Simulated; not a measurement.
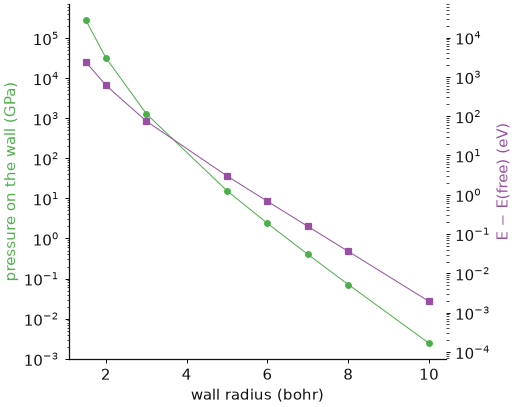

A free Mt atom in the configuration [Rn] 5f14 6d7 7s2. It is put inside a hard spherical wall of varying radius. Computed with the in-house radial solver: scalar-relativistic Kohn-Sham, LDA (Slater exchange, Perdew-Wang correlation), spin-unpolarised, spherical densities, finite nucleus. The plot shows the pressure on the wall (left axis) and the energy above the free species (right axis).

Read the pressure and the energy cost of confinement.

The pressure grows from 0.0024 GPa at 10 bohr through 2.4 GPa at 6 bohr to 280000 GPa at 1.5 bohr, and the energy above the free species from 0.00193 eV through 0.678 eV to 2417 eV. The pressure is −dE/dV with V = 4πR³/3.

Timing: 10 timed runs behind this needed 0.18 to 0.23 s of wall time each (median 0.2 s), on one thread (processor not recorded).
